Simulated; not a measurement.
System: C₂H₅KOSn.

```xyz
10

C    -2.4654    0.4123    1.1383
C    -1.9677    1.7388    1.2978
K     0.1290   -0.7912   -0.4874
O    -2.2256   -0.3561    0.1832
Sn    0.2575    1.3613    2.2023
H    -3.0577    0.0124    1.9975
H    -1.7128    2.2689    0.3714
H    -2.4624    2.3527    2.0566
H    -0.3318    0.8171    3.7858
H     0.4336    3.0628    2.6504
```

Geometry: B3LYP-D3(BJ)/def2-SVP; core potentials replace the inner electrons of Sn.

Method: isolated molecule in a Gaussian basis; Kohn-Sham density functional theory, functional PBE0.

> What can the converged electron density and electron localisation function tell about the bonding?

C–O (1.25 Å): ρ at the midpoint is about 3 e/Å³; the ELF peaks at about 0.85 between the atoms, as expected for a short, strongly polar bond.
K–O (2.49 Å): ρ is about 0.19 e/Å³ halfway; the ELF peaks at about 0.85 in the valence shell of O, 0.7 Å from its nucleus, and drops to about 0.05 between the two atoms: a closed-shell, largely ionic contact.
C–K (3.29 Å): ρ is about 0.22 e/Å³ halfway; the ELF is about 0.40 at the midpoint.

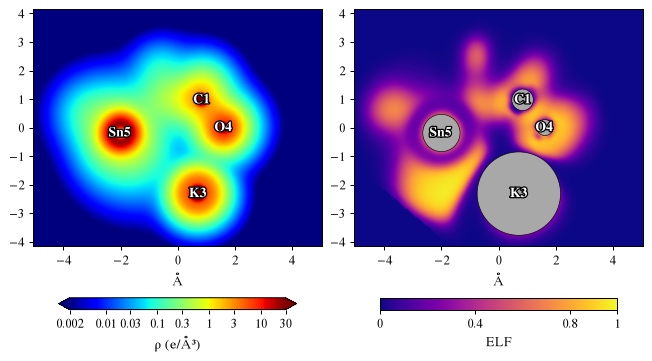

Computed electron density and electron localisation function on the plane of atoms C1, O4 and K3, in this order. Grey discs cover the atomic cores in the ELF map. 

Timing: the run behind this (10 atoms in its input) needed 15 s of wall time on 2 threads of Arm Neoverse V1. The command was `dft run input.yaml --threads 2 --pin off --max-ram 4350MiB --events-out events.jsonl --progress --plain --runs-dir runs`. The host was shared, and the program was a development build.
